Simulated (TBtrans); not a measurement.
# Eigenchannels: CO in line between two Si chains

The transmission of CO in line between two Si chains is taken apart here into eigenchannels, independent ways through the junction (PBEsol in SIESTA and TBtrans, DZP basis). They are numbered by size at each energy, so that one number can stand for different waves at different energies. Both spins are treated alike.

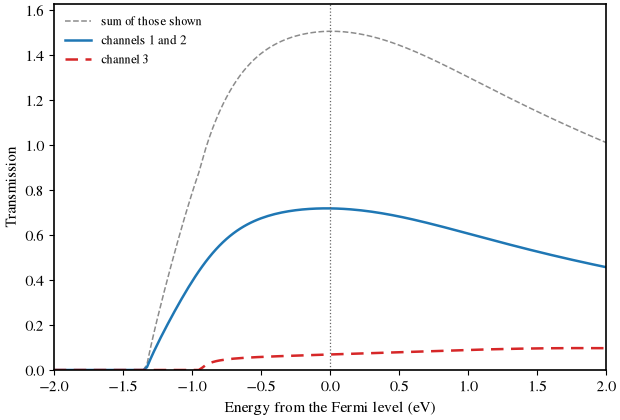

At the Fermi level channel 1, channel 2 and channel 3 pass 0.72, 0.72 and 0.07 of an electron wave for each spin. In this window channel 2 passes more than a tenth only from −1.25 eV on. The leads are straight, evenly spaced chains, which a free chain of such atoms needn't be.

Unless a measurement is named, the values are calculated.

Measured cost: 1.2 s on 4 MPI ranks of Arm Neoverse V2, shared host (TBtrans, transmission, PBEsol, Si12CO, 14 atoms, k-mesh 1×1×2, basis DZP, transverse mesh 1×1). The earlier runs whose files it reads are not counted.
